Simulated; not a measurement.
**HfNH5O2F2: nudged elastic band (part 2 of 2)**

The same run, continued: HfNH5O2F2; RKS PBE0-D4/def2-SVP. It belongs to a series of runs on one base structure; here: band between the two ends.

Geometry of the input (Å):
```
Hf 0.0453  -0.0978  0.1879
N  -0.0901  0.1198  2.2367
H  -0.8272  0.6774  2.6637
H  0.6656  0.0425  2.9152
F  1.7321  0.3987  -0.6022
O  -1.2160  1.2391  -0.3674
H  -1.8587  1.8301  -0.7518
F  -0.7824  -1.7011  -0.5647
O  1.2606  -1.9604  1.0690
H  0.9843  -2.7153  0.5310
H  0.7968  -2.0685  1.9125
```

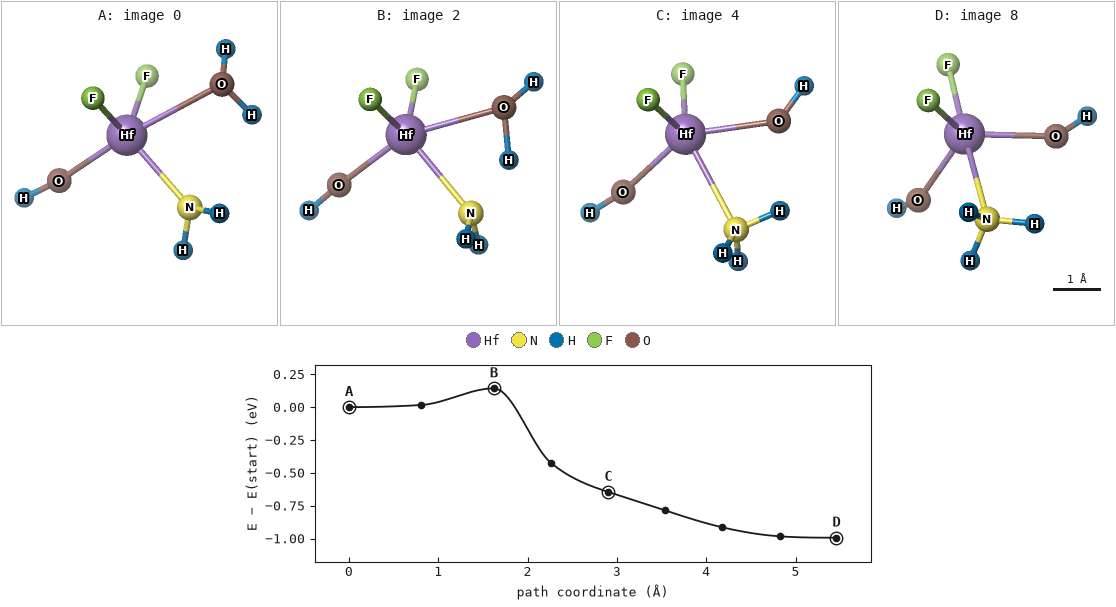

**Figure 1.** Images of the last band (counted from 0; ball-and-stick, seen at a tilt) above the energy along the path; the line is a cubic interpolation that uses the forces. The highest image is number 2, 0.143 eV above the start and 1.136 eV above the end (the climbing image); the end lies 0.993 eV below the start. The path is 5.46 Å long. The band converged in 22 iterations.

```
Total energy: -12393.91538385 eV, -455.4679894590 hartree
Atom 0 at     0.137114    -0.230807     0.013158 Å, force    -0.005506    -0.005782    -0.001826 eV/Å
Atom 1 at     0.046037    -0.141883     2.216815 Å, force     0.000837    -0.000122     0.001134 eV/Å
Atom 2 at    -0.868313    -0.106508     2.666753 Å, force    -0.000195    -0.001194    -0.000161 eV/Å
Atom 3 at     0.633051     0.533261     2.707745 Å, force    -0.002072     0.000986     0.000987 eV/Å
Atom 4 at     1.785003     0.407164    -0.732697 Å, force     0.001821    -0.000445    -0.001066 eV/Å
Atom 5 at    -1.071340     1.233072    -0.289695 Å, force     0.001667     0.002149     0.002974 eV/Å
Atom 6 at    -1.757156     1.885896    -0.407364 Å, force     0.000615     0.000060    -0.002112 eV/Å
Atom 7 at    -0.814892    -1.585307    -0.977124 Å, force     0.000271     0.002881     0.002727 eV/Å
Atom 8 at     1.068316    -1.951485     1.074119 Å, force    -0.001017    -0.001299     0.003055 eV/Å
Atom 9 at     0.909252    -2.897699     1.009061 Å, force     0.003122     0.000745    -0.001081 eV/Å
Atom 10 at     0.643327    -1.381304     1.949129 Å, force     0.000458     0.002021    -0.004631 eV/Å
Dipole moment:    -0.392793     0.057456     0.730985 e Å
this run last wrote the band of iteration 22 to [file]; this run last wrote the band within `neb.f_tol` of iteration 18 to [file]
```

The last band as extended XYZ (Å, eV, eV/Å):
```
11
Properties=species:S:1:pos:R:3:forces:R:3 image=0 energy=-12394.05786
Hf    0.0453   -0.0978    0.1879   -0.0082   0.0108  -0.0048
N    -0.0901    0.1198    2.2367    0.0015   0.0040   0.0174
H    -0.8272    0.6774    2.6637    0.0175  -0.0109  -0.0047
H     0.6656    0.0425    2.9152   -0.0225   0.0042  -0.0165
F     1.7321    0.3987   -0.6022    0.0004  -0.0041  -0.0031
O    -1.2160    1.2391   -0.3674    0.0040  -0.0019   0.0073
H    -1.8587    1.8301   -0.7518   -0.0008  -0.0004  -0.0025
F    -0.7824   -1.7011   -0.5647    0.0069   0.0027   0.0049
O     1.2606   -1.9604    1.0690    0.0160   0.0208  -0.0002
H     0.9843   -2.7153    0.5310   -0.0063  -0.0234  -0.0208
H     0.7968   -2.0685    1.9125   -0.0086  -0.0019   0.0231
11
Properties=species:S:1:pos:R:3:forces:R:3 image=1 energy=-12394.04146
Hf    0.0657   -0.1375    0.1295   -0.0098   0.0017   0.0114
N    -0.0404   -0.0263    2.2199   -0.0032   0.0083  -0.0002
H    -0.9218    0.1774    2.6880   -0.0064   0.0163   0.0005
H     0.6954    0.3970    2.7854   -0.0004  -0.0094   0.0052
F     1.7493    0.4131   -0.6198    0.0007   0.0014   0.0077
O    -1.1431    1.2612   -0.3854   -0.0007   0.0078  -0.0064
H    -1.7760    1.9209   -0.6569   -0.0023  -0.0001  -0.0167
F    -0.8781   -1.6600   -0.6203   -0.0022  -0.0018   0.0237
O     1.2505   -1.9882    1.0369    0.0124  -0.0032  -0.0020
H     0.8904   -2.8408    0.7620    0.0006   0.0037  -0.0160
H     0.8185   -1.7524    1.8907    0.0113  -0.0247  -0.0072
11
Properties=species:S:1:pos:R:3:forces:R:3 image=2 energy=-12393.91532
Hf    0.1371   -0.2308    0.0132   -0.0055  -0.0058  -0.0018
N     0.0460   -0.1419    2.2168    0.0008  -0.0001   0.0011
H    -0.8683   -0.1065    2.6668   -0.0002  -0.0012  -0.0002
H     0.6331    0.5333    2.7077   -0.0021   0.0010   0.0010
F     1.7850    0.4072   -0.7327    0.0018  -0.0004  -0.0011
O    -1.0713    1.2331   -0.2897    0.0017   0.0021   0.0030
H    -1.7572    1.8859   -0.4074    0.0006   0.0001  -0.0021
F    -0.8149   -1.5853   -0.9771    0.0003   0.0029   0.0027
O     1.0683   -1.9515    1.0741   -0.0010  -0.0013   0.0031
H     0.9093   -2.8977    1.0091    0.0031   0.0007  -0.0011
H     0.6433   -1.3813    1.9491    0.0005   0.0020  -0.0046
11
Properties=species:S:1:pos:R:3:forces:R:3 image=3 energy=-12394.48320
Hf    0.1838   -0.3656   -0.0479    0.0412  -0.1514  -0.0556
N     0.0726   -0.1152    2.2667    0.0303   0.0251   0.0500
H    -0.8517   -0.1022    2.6942    0.0127   0.0037   0.0245
H     0.6516    0.5770    2.7378    0.0101   0.0503   0.0318
F     1.7983    0.3684   -0.7860    0.0083  -0.0319  -0.0575
O    -1.0392    1.1467   -0.2051    0.0384  -0.0849   0.0931
H    -1.7002    1.8232   -0.3399    0.0367  -0.0845   0.0580
F    -0.8168   -1.5688   -1.1666    0.0004   0.0181  -0.1964
O     0.9482   -1.9909    0.9568   -0.1140  -0.0309  -0.1224
H     0.9591   -2.9385    0.8178    0.0699  -0.0322  -0.1887
H     0.5046   -1.0696    2.3021   -0.1340   0.3187   0.3632
11
Properties=species:S:1:pos:R:3:forces:R:3 image=4 energy=-12394.70350
Hf    0.1980   -0.4227   -0.0664    0.0175  -0.0349   0.0135
N     0.1459   -0.0597    2.2940    0.0172   0.0376   0.0136
H    -0.8017    0.0154    2.6631    0.0230   0.0512  -0.0062
H     0.6964    0.6862    2.7164    0.0068   0.0547   0.0009
F     1.8381    0.3363   -0.7235    0.0108  -0.0164   0.0247
O    -1.0901    1.0460   -0.0603   -0.0297  -0.0474   0.0369
H    -1.7677    1.6919   -0.2464   -0.0169  -0.0571   0.0370
F    -0.6468   -1.4748   -1.4427    0.0613   0.0275  -0.0959
O     0.7466   -2.0932    0.9297   -0.0718  -0.0565  -0.0163
H     0.8606   -2.9891    0.6060   -0.0273  -0.0205  -0.0839
H     0.5310   -0.9720    2.5598    0.0091   0.0619   0.0756
11
Properties=species:S:1:pos:R:3:forces:R:3 image=5 energy=-12394.84442
Hf    0.2216   -0.4382   -0.0571    0.0471  -0.0075   0.0116
N     0.2316   -0.0157    2.3110    0.0342   0.0232   0.0073
H    -0.7399    0.1048    2.5992    0.0333   0.0372   0.0006
H     0.7604    0.7549    2.7172    0.0242   0.0295  -0.0208
F     1.8924    0.3832   -0.5511   -0.0016   0.0083   0.0505
O    -1.2006    0.9098    0.1063   -0.0593  -0.0485   0.0549
H    -1.8177    1.4866   -0.3432   -0.0203  -0.0785  -0.0171
F    -0.4227   -1.3238   -1.6452    0.0686   0.0438  -0.0781
O     0.5525   -2.1657    0.9011   -0.0744  -0.0183  -0.0181
H     0.6621   -3.0312    0.4993   -0.0743  -0.0195  -0.0348
H     0.5706   -0.9004    2.6926    0.0224   0.0304   0.0441
11
Properties=species:S:1:pos:R:3:forces:R:3 image=6 energy=-12394.97277
Hf    0.2364   -0.4370   -0.0491    0.0151  -0.0224   0.0130
N     0.3014    0.0061    2.3240    0.0247   0.0127  -0.0028
H    -0.6660    0.1752    2.6020    0.0248   0.0254   0.0078
H     0.8573    0.7796    2.6863    0.0249   0.0193  -0.0115
F     1.9315    0.4516   -0.3072    0.0007   0.0126   0.0513
O    -1.2986    0.7786    0.1699   -0.0298  -0.0358   0.0131
H    -1.8907    1.2779   -0.3949   -0.0251  -0.0565  -0.0068
F    -0.1682   -1.1164   -1.8107    0.0541   0.0424  -0.0379
O     0.3662   -2.2144    0.8265   -0.0500  -0.0085  -0.0202
H     0.4320   -3.0784    0.4127   -0.0577  -0.0133  -0.0157
H     0.6092   -0.8585    2.7704    0.0183   0.0242   0.0096
11
Properties=species:S:1:pos:R:3:forces:R:3 image=7 energy=-12395.04093
Hf    0.2576   -0.4433   -0.0413   -0.0454  -0.0165   0.0092
N     0.3416    0.0303    2.3321    0.0063   0.0164  -0.0091
H    -0.6102    0.2262    2.6436    0.0128  -0.0003  -0.0010
H     0.9178    0.8280    2.5993    0.0147   0.0003  -0.0045
F     1.9699    0.4636   -0.0507    0.0242   0.0142   0.0247
O    -1.3448    0.6797    0.1655    0.0007  -0.0168  -0.0055
H    -2.0025    1.0678   -0.4137   -0.0141  -0.0243  -0.0057
F     0.0818   -0.8606   -1.9186    0.0227   0.0175  -0.0124
O     0.2257   -2.2669    0.6871   -0.0033   0.0056   0.0136
H     0.1986   -3.1744    0.3823   -0.0299   0.0007  -0.0190
H     0.6749   -0.7860    2.8443    0.0112   0.0034   0.0098
11
Properties=species:S:1:pos:R:3:forces:R:3 image=8 energy=-12395.05129
Hf    0.2681   -0.4162   -0.0342    0.0055  -0.0029   0.0234
N     0.3642    0.0485    2.3457   -0.0011  -0.0029  -0.0104
H    -0.4865    0.5163    2.6580   -0.0010   0.0005  -0.0018
H     1.1562    0.6373    2.6027    0.0017   0.0018   0.0026
F     1.9440    0.5656    0.0552   -0.0064  -0.0032   0.0020
O    -1.3985    0.6019    0.1092   -0.0266   0.0091  -0.0152
H    -2.1713    0.8464   -0.4018    0.0280  -0.0074   0.0171
F     0.2433   -0.8212   -1.9218   -0.0020  -0.0010  -0.0128
O     0.2314   -2.2539    0.6609    0.0000   0.0036  -0.0065
H     0.1143   -3.1320    0.2948    0.0019   0.0012   0.0043
H     0.4450   -0.8282    2.8611    0.0000   0.0010  -0.0026
```

Summary:

- outcome: converged
- highest image above the start: 0.142 eV
- highest image above the end: 1.136 eV
- wall time: 6.4 min (CPU time 24 min)
- peak memory: 0.36 GiB

Remarks:

Whether the highest image is a saddle point, and of what order, was not checked.

Hardware used: 4 threads of Arm Neoverse V1. The host was shared with other jobs. The program was a development build.
